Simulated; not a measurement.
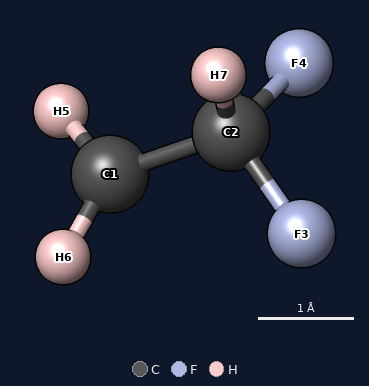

**Figure 1.** The structure as given in the input (ball-and-stick view, seen at a tilt; atoms are numbered from 1 in the order of the input). Bond lengths as drawn: C–C 1.49 Å, C–F 1.35 Å and C–H 1.07 to 1.08 Å.

## Run report: C2H3F2, frequency calculation

C2H3F2, multiplicity 2, SMILES [CH2]C(F)F, computed with HF/6-31G*, UHF.

The geometry was optimised with HF/6-31G*. Figures and captions count atoms from 1; the log counts them from 0 in places.

**Input**
```yaml
crystal:
  periodic: [false, false, false]
  atoms:
    - {symbol: C, position_ang: [-0.489436, 0.733318, -0.014670]}
    - {symbol: C, position_ang: [0.352053, -0.490500, -0.009227]}
    - {symbol: F, position_ang: [0.510105, -0.940345, 1.248746]}
    - {symbol: F, position_ang: [-0.241103, -1.465581, -0.721400]}
    - {symbol: H, position_ang: [-1.027396, 0.994368, -0.904813]}
    - {symbol: H, position_ang: [-0.382710, 1.445171, 0.780161]}
    - {symbol: H, position_ang: [1.339687, -0.344431, -0.424696]}
basis:
  gaussian:
    orbitals: "6-31G*"
magnetization:
  spin_polarized: true
  initial_magnetization: 1
hamiltonian:
  xc: hf
phonons:
  temperatures: {t_min: 298.15, t_max: 298.15, t_step: 1}
```

Hardware: 1 thread of Arm Neoverse N1, 112 GiB of memory available, shared host.

Command:
```bash
dft run job.yaml --threads 1 --pin off --max-ram 3480MiB --events-out events.jsonl --progress --plain --runs-dir runs
```

**Log**
```
Functional definition: HF
  name "HF"
  exchange = exact_x
  correlation = 0
704 factors; integrals over basis functions are off by at most 3.3e-4 eV
mean field evaluation 1: about -7516.1805 eV, gradient 2.3e1 eV
mean field evaluation 2: about -7516.2368 eV, gradient 2.3e1 eV
mean field evaluation 4: about -7518.6635 eV, gradient 2.5e0 eV
mean field evaluation 8: about -7518.7217 eV, gradient 3.8e-1 eV
mean field -7518.72427827 eV, -276.3080208520 hartree, gradient 1.9e-5 eV, S^2 0.761201; 0 other end points of the search recorded, 0 dependent functions left out
the calculation of the forces begins
reference -7518.72427827 eV, -276.3080208520 hartree; 17, 16 occupied and 49, 50 virtual orbitals, 704 factors
these checks for a lower state are left out or cut short: stability, starts, cluster_reference, orbital_swaps, neighbouring_geometries, increment
704 factors; integrals over basis functions are off by at most 3.3e-4 eV
mean field evaluation 16: about -7518.6483 eV, gradient 2.5e-1 eV
mean field -7518.72418778 eV, -276.3080175265 hartree, gradient 1.4e-6 eV, S^2 0.761222; 0 other end points of the search recorded, 0 dependent functions left out
[... from here on the field's lines of each further geometry are left out, up to the last ...]
the calculation of the forces begins
reference -7518.72424184 eV, -276.3080195133 hartree; 17, 16 occupied and 49, 50 virtual orbitals, 704 factors
these checks for a lower state are left out or cut short: stability, starts, cluster_reference, orbital_swaps, neighbouring_geometries, increment
704 factors; integrals over basis functions are off by at most 3.3e-4 eV
mean field -7518.72423845 eV, -276.3080193886 hartree, gradient 2.4e-6 eV, S^2 0.761203; 0 other end points of the search recorded, 0 dependent functions left out
the calculation of the forces begins
reference -7518.72423845 eV, -276.3080193886 hartree; 17, 16 occupied and 49, 50 virtual orbitals, 704 factors
Total energy: -7518.72427827 eV, -276.3080208520 hartree
Atom 0 at    -0.489436     0.733318    -0.014670 Å, force    -0.000110     0.000012    -0.000785 eV/Å
Atom 1 at     0.352053    -0.490500    -0.009227 Å, force     0.001653     0.001065    -0.000726 eV/Å
Atom 2 at     0.510105    -0.940345     1.248746 Å, force    -0.000267     0.000470    -0.000439 eV/Å
Atom 3 at    -0.241103    -1.465581    -0.721400 Å, force     0.000182     0.000845     0.000386 eV/Å
Atom 4 at    -1.027396     0.994368    -0.904813 Å, force     0.000336    -0.000522     0.000881 eV/Å
Atom 5 at    -0.382710     1.445171     0.780161 Å, force    -0.000141    -0.000790     0.000008 eV/Å
Atom 6 at     1.339687    -0.344431    -0.424696 Å, force    -0.001653    -0.001080     0.000676 eV/Å
Dipole moment:     0.105844     0.450934    -0.160659 e Å
Vibrations: 144.45 411.73 420.74 526.00 688.51 1017.61 1071.02 1278.58 1290.28 1533.52 1557.25 1597.77 3278.41 3350.56 3466.14 cm⁻¹, zero-point energy 1.341048 eV
```

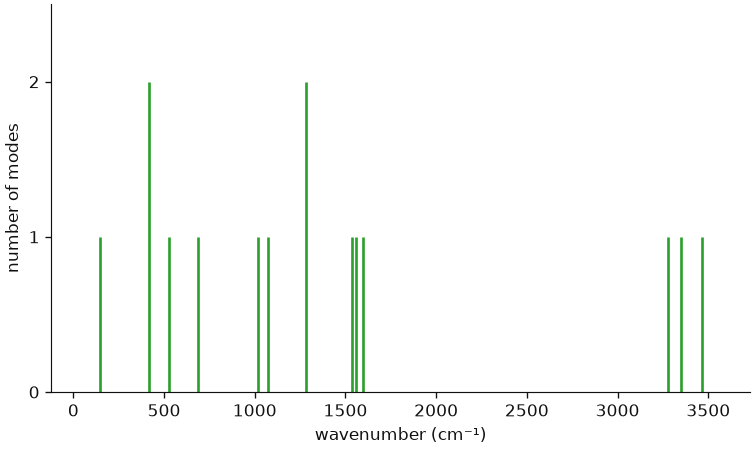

**Figure 2.** Harmonic vibrational wavenumbers from the force constants; neighbouring modes closer than 15 cm⁻¹ are counted in one stick. 15 modes from 144 to 3466 cm⁻¹, none imaginary.

**Summary**

| quantity | value |
| --- | --- |
| outcome | converged |
| total energy | −276.308021 hartree |
| basis functions | 66 |
| largest force | 0.002 eV/Å |
| ⟨S²⟩ | 0.761 |
| zero-point energy | 0.049283 hartree |
| dipole moment | 2.35 D |
| wavenumbers, lowest and highest | 144 and 3466 cm⁻¹ |
| wall time | 50 s |
| peak memory | 0.12 GiB |
